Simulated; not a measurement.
Ga48O72Si: single-point calculation (part 1 of 2)

Ga48O72Si (defect cell, 121 atoms in the cell), computed with DFT, r2SCAN, PAW, plane waves.

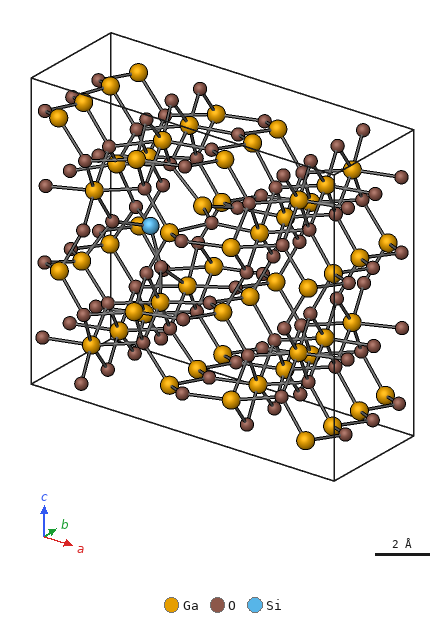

**Figure 1.** The input geometry (ball-and-stick view of the cell of the calculation, seen slightly off an axis). An atom can appear more than once, as a periodic image.

### The input
```yaml
crystal:
  lattice:
    - [12.277475, 0.000000, 0.000875]
    - [0.000000, 9.141769, 0.000000]
    - [-2.757181, 0.000000, 11.289146]
  atoms:
    - { symbol: Ga, position: [0.412894, 0.166952, 0.102534] }
    - { symbol: Ga, position: [0.412939, 0.166929, 0.600820] }
    - { symbol: Ga, position: [0.417239, 0.501530, 0.106589] }
    - { symbol: Ga, position: [0.436181, 0.493999, 0.647258] }
    - { symbol: Ga, position: [0.412424, 0.835999, 0.103608] }
    - { symbol: Ga, position: [0.410909, 0.829612, 0.601347] }
    - { symbol: Ga, position: [0.155631, 0.164926, 0.152605] }
    - { symbol: Ga, position: [0.164861, 0.166870, 0.659761] }
    - { symbol: Ga, position: [0.158547, 0.499639, 0.150436] }
    - { symbol: Ga, position: [0.148409, 0.508927, 0.691218] }
    - { symbol: Ga, position: [0.155541, 0.835580, 0.155249] }
    - { symbol: Ga, position: [0.163486, 0.846750, 0.668368] }
    - { symbol: Ga, position: [0.093648, 0.997267, 0.399259] }
    - { symbol: Ga, position: [0.090521, 0.002132, 0.898050] }
    - { symbol: Ga, position: [0.080411, 0.328061, 0.378831] }
    - { symbol: Ga, position: [0.085791, 0.332066, 0.898203] }
    - { symbol: Ga, position: [0.085412, 0.664185, 0.386097] }
    - { symbol: Ga, position: [0.084369, 0.671885, 0.901452] }
    - { symbol: Ga, position: [0.906215, 0.000329, 0.102264] }
    - { symbol: Ga, position: [0.914418, 0.001451, 0.602849] }
    - { symbol: Ga, position: [0.907352, 0.333742, 0.101028] }
    - { symbol: Ga, position: [0.910214, 0.332162, 0.600523] }
    - { symbol: Ga, position: [0.908015, 0.666808, 0.102107] }
    - { symbol: Ga, position: [0.908379, 0.670696, 0.600726] }
    - { symbol: Ga, position: [0.660432, 0.000717, 0.156911] }
    - { symbol: Ga, position: [0.660445, 0.999033, 0.655456] }
    - { symbol: Ga, position: [0.661483, 0.332503, 0.158579] }
    - { symbol: Ga, position: [0.667472, 0.329873, 0.656249] }
    - { symbol: Ga, position: [0.661428, 0.669424, 0.158843] }
    - { symbol: Ga, position: [0.664407, 0.667843, 0.657047] }
    - { symbol: Ga, position: [0.340440, 0.998851, 0.344558] }
    - { symbol: Ga, position: [0.346932, 0.004000, 0.843348] }
    - { symbol: Ga, position: [0.340445, 0.325466, 0.327168] }
    - { symbol: Ga, position: [0.344579, 0.338179, 0.855323] }
    - { symbol: Ga, position: [0.339121, 0.672300, 0.329163] }
    - { symbol: Ga, position: [0.345918, 0.669644, 0.856155] }
    - { symbol: Ga, position: [0.588961, 0.166054, 0.397168] }
    - { symbol: Ga, position: [0.594253, 0.170335, 0.897041] }
    - { symbol: Ga, position: [0.590938, 0.499508, 0.399422] }
    - { symbol: Ga, position: [0.598527, 0.502874, 0.902967] }
    - { symbol: Ga, position: [0.588975, 0.831620, 0.397210] }
    - { symbol: Ga, position: [0.594069, 0.835815, 0.897846] }
    - { symbol: Ga, position: [0.838844, 0.164654, 0.343986] }
    - { symbol: Ga, position: [0.840880, 0.165016, 0.843225] }
    - { symbol: Ga, position: [0.837868, 0.499850, 0.342716] }
    - { symbol: Ga, position: [0.841403, 0.501060, 0.842605] }
    - { symbol: Ga, position: [0.840122, 0.834003, 0.344063] }
    - { symbol: Ga, position: [0.840239, 0.836178, 0.842851] }
    - { symbol: O, position: [0.336029, 0.170364, 0.443476] }
    - { symbol: O, position: [0.336063, 0.168003, 0.946186] }
    - { symbol: O, position: [0.297591, 0.497040, 0.403434] }
    - { symbol: O, position: [0.331464, 0.503201, 0.956755] }
    - { symbol: O, position: [0.333208, 0.827653, 0.444299] }
    - { symbol: O, position: [0.336517, 0.839431, 0.946901] }
    - { symbol: O, position: [0.326882, 0.163433, 0.214941] }
    - { symbol: O, position: [0.328729, 0.173291, 0.717747] }
    - { symbol: O, position: [0.326591, 0.499876, 0.211697] }
    - { symbol: O, position: [0.325817, 0.505105, 0.747183] }
    - { symbol: O, position: [0.326845, 0.835849, 0.216467] }
    - { symbol: O, position: [0.327497, 0.830758, 0.718814] }
    - { symbol: O, position: [0.002166, 0.160411, 0.374241] }
    - { symbol: O, position: [0.001828, 0.165667, 0.868684] }
    - { symbol: O, position: [0.999950, 0.497890, 0.367543] }
    - { symbol: O, position: [0.003842, 0.501785, 0.864926] }
    - { symbol: O, position: [0.005204, 0.831790, 0.378651] }
    - { symbol: O, position: [0.001493, 0.838646, 0.869207] }
    - { symbol: O, position: [0.165663, 0.999760, 0.053772] }
    - { symbol: O, position: [0.171744, 0.001081, 0.556202] }
    - { symbol: O, position: [0.165716, 0.331479, 0.050670] }
    - { symbol: O, position: [0.177313, 0.344141, 0.537201] }
    - { symbol: O, position: [0.165413, 0.669822, 0.053106] }
    - { symbol: O, position: [0.180854, 0.626494, 0.543693] }
    - { symbol: O, position: [0.835598, 0.999194, 0.447268] }
    - { symbol: O, position: [0.832573, 0.000556, 0.945369] }
    - { symbol: O, position: [0.834092, 0.332669, 0.444938] }
    - { symbol: O, position: [0.834921, 0.334197, 0.943564] }
    - { symbol: O, position: [0.833569, 0.666926, 0.444934] }
    - { symbol: O, position: [0.835923, 0.667646, 0.944305] }
    - { symbol: O, position: [0.173824, 0.999845, 0.281129] }
    - { symbol: O, position: [0.176993, 0.005921, 0.784404] }
    - { symbol: O, position: [0.167685, 0.325402, 0.268932] }
    - { symbol: O, position: [0.170144, 0.331242, 0.780603] }
    - { symbol: O, position: [0.168199, 0.672846, 0.271728] }
    - { symbol: O, position: [0.169817, 0.679558, 0.785163] }
    - { symbol: O, position: [0.826659, 0.999306, 0.220922] }
    - { symbol: O, position: [0.829753, 0.000341, 0.717087] }
    - { symbol: O, position: [0.827914, 0.332056, 0.220191] }
    - { symbol: O, position: [0.830662, 0.333243, 0.718546] }
    - { symbol: O, position: [0.828037, 0.667873, 0.220588] }
    - { symbol: O, position: [0.829449, 0.668321, 0.718849] }
    - { symbol: O, position: [0.499124, 0.001296, 0.127268] }
    - { symbol: O, position: [0.496635, 0.997586, 0.625235] }
    - { symbol: O, position: [0.500009, 0.332660, 0.130567] }
    - { symbol: O, position: [0.510687, 0.322910, 0.640908] }
    - { symbol: O, position: [0.499890, 0.670267, 0.130820] }
    - { symbol: O, position: [0.504963, 0.668980, 0.637533] }
    - { symbol: O, position: [0.502054, 0.998876, 0.371240] }
    - { symbol: O, position: [0.506728, 0.003119, 0.871085] }
    - { symbol: O, position: [0.501440, 0.334521, 0.375389] }
    - { symbol: O, position: [0.506807, 0.338620, 0.876436] }
    - { symbol: O, position: [0.500452, 0.663836, 0.375605] }
    - { symbol: O, position: [0.507484, 0.667591, 0.877618] }
    - { symbol: O, position: [0.668105, 0.167703, 0.054781] }
    - { symbol: O, position: [0.668114, 0.164247, 0.552544] }
    - { symbol: O, position: [0.670968, 0.501223, 0.059154] }
    - { symbol: O, position: [0.668195, 0.499357, 0.555329] }
    - { symbol: O, position: [0.668591, 0.834653, 0.055116] }
    - { symbol: O, position: [0.666722, 0.832531, 0.553111] }
    - { symbol: O, position: [0.672324, 0.166573, 0.281622] }
    - { symbol: O, position: [0.676949, 0.164180, 0.781222] }
    - { symbol: O, position: [0.672252, 0.500155, 0.282220] }
    - { symbol: O, position: [0.675516, 0.500943, 0.781870] }
    - { symbol: O, position: [0.672487, 0.833420, 0.281902] }
    - { symbol: O, position: [0.675403, 0.835597, 0.780727] }
    - { symbol: O, position: [0.993794, 0.166121, 0.125751] }
    - { symbol: O, position: [0.003519, 0.169961, 0.623454] }
    - { symbol: O, position: [0.995878, 0.499991, 0.123818] }
    - { symbol: O, position: [0.995921, 0.502070, 0.621245] }
    - { symbol: O, position: [0.993955, 0.834676, 0.127470] }
    - { symbol: O, position: [0.003211, 0.832224, 0.624338] }
    - { symbol: Si, position: [0.266254, 0.483797, 0.529710] }
  symmetry: { detect: false }
kpoints:
  mp_grid: { grid: [1, 1, 1], shift: [0.25, 0.25, 0.25] }
hamiltonian:
  xc: r2scan
scf:
  occupations: { method: fermi_dirac, width: 0.01 }
output:
  forces: true
  eigenvalues: true
  populations: true
  eigenstates: { kpoints: [[0.25, 0.25, 0.25]], e_range: [-6.0, 6.0], localisation: true }
  write_density: true
  write_potential: true
  elf: true
  volumetric_format: npy
```

Hardware: 1 × NVIDIA H100 80GB HBM3, 4 threads of AMD EPYC, 65 GiB of memory available, shared host.

Command:
```bash
dft run in.yaml --threads 4 --pin off --max-ram 61750MiB --runs-dir r --events-out ev --progress --plain --backend cuda --devices 0, --max-vram 37GiB
```

### Output
```
Pseudopotentials: kind: paw
Functional definition: r2SCAN
  parameter k0 = 0.174
  parameter k1 = 0.065
  parameter a1 = 4.9479
  exchange = r2scan_x(k0 = k0, k1 = k1, a1 = a1)
  correlation = r2scan_c
Crystal: 121 atoms, lattice volume = 1267.091 Å³
Basis set: ecut = 500 eV, 32143 PW (Γ), exchange–correlation on 360×288×360 points (64 copies of the dense FFT grid, shifted against one another)
Bands: 651, of which v1, the nominal top of the filled ones, is band 530 counted from 1 (529 counted from 0)
Symmetry: 1 space group operations
k-points: 1
Non-local potential: Ga, projectors of the file, l = 0: 2, l = 1: 2, l = 2: 3, l = 3: 1
Non-local potential: O, projectors of the file, l = 0: 2, l = 1: 2, l = 2: 1
Non-local potential: Si, projectors of the file, l = 0: 2, l = 1: 2, l = 2: 2
PAW form: soft (Blöchl's): semilocal exchange-correlation on the pseudo side does not see the compensation charge
PAW frozen core: Ga, regenerated for the run's functional (the file was generated under x = pbe(κ = 0.804, μ = 0.2195149727645171), c = pbe(β = 0.06672455060314922))
PAW frozen core: O, regenerated for the run's functional (the file was generated under x = pbe(κ = 0.804, μ = 0.2195149727645171), c = pbe(β = 0.06672455060314922))
PAW frozen core: Si, regenerated for the run's functional (the file was generated under x = pbe(κ = 0.804, μ = 0.2195149727645171), c = pbe(β = 0.06672455060314922))
PAW one-centre angular grid: Ga, 590 points (default); XC on 160 Gauss nodes
PAW one-centre angular grid: O, 302 points (default); XC on 160 Gauss nodes
PAW one-centre angular grid: Si, 302 points (default); XC on 160 Gauss nodes
Initial density: superposition of atomic densities (neutral atoms: chi_scale 0, normalization atom), corrected by the library's trained network
Initial wavefunctions: pseudopotential atomic-orbital guess
Functional: x = r2scan, c = r2scan; τ floored in thin density (d = 2e-4 eV/Å³)
SCF iter   1: F=—  HF=-223565.560633 eV  |F-HF|=—  |Δ(HF+E_count)|=         —  Δρ=1.30e-2  dr2=9.98e-1  dr2_τ=4.84e0  ethr=1.77e-3  ⟨swp⟩=6.0  Hψ=2477  notcnv=0  defer=10
preconditioner: auto → Resta (q_TF=auto, 2.648 Å⁻¹)  ε∞=4.2  [insulator: Δε(μ)=0.751 eV  Ē_g=18.851 eV  σ=0.010 eV  W_gap=1.00  n_scr=390 (ndim 8)  ℏωp=34.0 eV  f_vac=0.012  D(μ)=0.00/eV (n_scr^D=0)  ε∞_Penn≈4.2]
SCF iter   2: F=—  HF=-223567.639328 eV  |F-HF|=—  |Δ(HF+E_count)|=    2.08e0  Δρ=6.40e-3  dr2=3.02e-1  dr2_τ=1.16e-2  ethr=9.41e-5  ⟨swp⟩=3.0  Hψ=1293  notcnv=0  defer=114
SCF iter   3: F=—  HF=-223567.631425 eV  |F-HF|=—  |Δ(HF+E_count)|=   7.90e-3  Δρ=3.43e-3  dr2=5.50e-2  dr2_τ=5.87e-3  ethr=2.85e-5  ⟨swp⟩=3.0  Hψ=1074  notcnv=0  defer=114
SCF iter   4: F=—  HF=-223567.630891 eV  |F-HF|=—  |Δ(HF+E_count)|=   5.34e-4  Δρ=4.95e-4  dr2=2.51e-3  dr2_τ=6.76e-4  ethr=5.19e-6  ⟨swp⟩=2.0  Hψ=1002  notcnv=0  defer=114
SCF iter   5: F=—  HF=-223567.626671 eV  |F-HF|=—  |Δ(HF+E_count)|=   4.22e-3  Δρ=1.67e-4  dr2=2.05e-4  dr2_τ=2.58e-5  ethr=2.37e-7  ⟨swp⟩=2.0  Hψ=1067  notcnv=0  defer=114
SCF iter   6: F=—  HF=-223567.626826 eV  |F-HF|=—  |Δ(HF+E_count)|=   1.55e-4  Δρ=7.67e-5  dr2=6.29e-5  dr2_τ=8.40e-6  ethr=1.94e-8  ⟨swp⟩=2.0  Hψ=1067  notcnv=0  defer=114
SCF iter   7: F=—  HF=-223567.630543 eV  |F-HF|=—  |Δ(HF+E_count)|=   3.72e-3  Δρ=1.88e-5  dr2=4.10e-6  dr2_τ=3.05e-7  ethr=5.93e-9  ⟨swp⟩=2.0  Hψ=1181  notcnv=0  defer=114
SCF iter   8: F=—  HF=-223567.630544 eV  |F-HF|=—  |Δ(HF+E_count)|=   1.36e-6  Δρ=8.79e-6  dr2=9.26e-7  dr2_τ=6.41e-8  ethr=3.87e-10  ⟨swp⟩=2.0  Hψ=1067  notcnv=0  defer=114
SCF iter   9: F=—  HF=-223567.630544 eV  |F-HF|=—  |Δ(HF+E_count)|=   1.45e-7  Δρ=2.97e-6  dr2=1.01e-7  dr2_τ=6.54e-9  ethr=8.74e-11  ⟨swp⟩=2.0  Hψ=1067  notcnv=0  defer=114
SCF iter  10: F=-223567.630544 eV  HF=-223567.630544 eV  |F-HF|=6.96e-9  |Δ(HF+E_count)|=   1.85e-8  Δρ=9.12e-7  dr2=8.85e-9  dr2_τ=6.72e-10  ethr=9.43e-12  ⟨swp⟩=18.0  Hψ=5747  notcnv=0
SCF 1 converged in 10 iterations: F = -223567.630544 eV  dr2 = 8.85e-9
  greatest PAW one-centre occupation: 0.997 electrons in one spin orbital (limit 2), on the Ga atom at site 6 (counted from 0), in its partial waves of l = 2
```

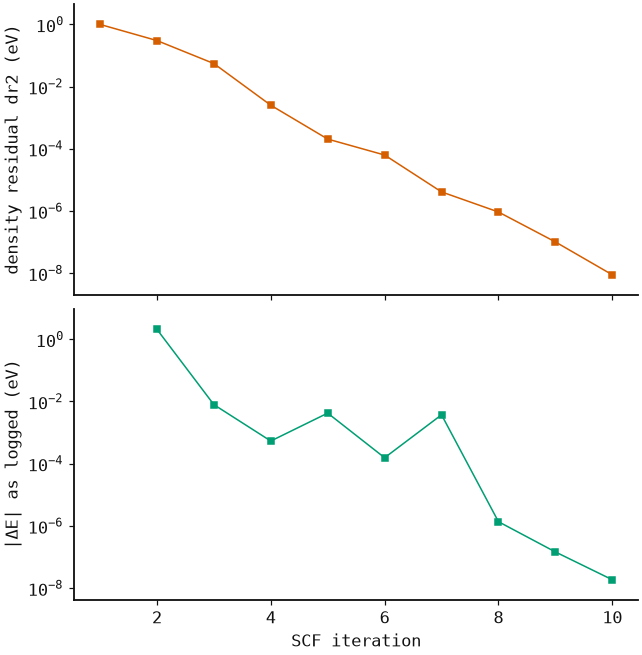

**Figure 2.** Convergence of the self-consistent field: density residual dr2 and size of the energy change against the SCF iteration. The residual falls at every step.

```
NSCF: frozen V_eff on 1 k-points
SCF converged after 10 iterations
Free energy (F): -223567.630544 eV
Harris-Foulkes:  -223567.630544 eV  (|F-HF|=6.96e-9)
Internal energy: -223567.630544 eV  (E = F + TS)
E sigma→0 (E₀):  -223567.630544 eV
Fermi energy:    11.995384 eV
--- Per-component energies (eV) ---
  E_band       = -1790.796128
  E_kinetic    = 18364.938878
  E_local      = -109676.219267  (includes V_loc(G=0)·N_el)
  E_nonlocal   = 24359.430320
  E_hartree    = 49415.313736
  E_xc         = -8274.296449
  E_vxc        = -10430.311781  (∫ρ·V_xc dr)
  E_paw        = -108698.192392  (= ΣΔE_a)
  E_vpaw       = -23863.431998  (= ΣTr[D̂ρ^β])
  E_aug_tail   = 0.072396  (compensation charges beyond the density's cutoff)
  E_vtau       = 624.109868  (kinetic-family band-sum trace: ∫τ·v_τ [+ j·A + Jᵃ·Aᵃ] dr)
  E_ewald      = -89024.954235
  E_core_change = -33.723532  (= ΣΔE_core)
  E_smearing   = -0.000000  (= −TS)
  E_closure    = 0.000000  (closes the sum)
  Σ components = -223567.630544   (vs F -223567.630544, Δ=0.00e0)
```

Run time: the r2SCAN single point behind this (121 atoms in its input) took 14 s (wall time) on one NVIDIA H100 GPU, with 4 threads of AMD EPYC 7R13. The machine was shared with other jobs. The program was a development build.
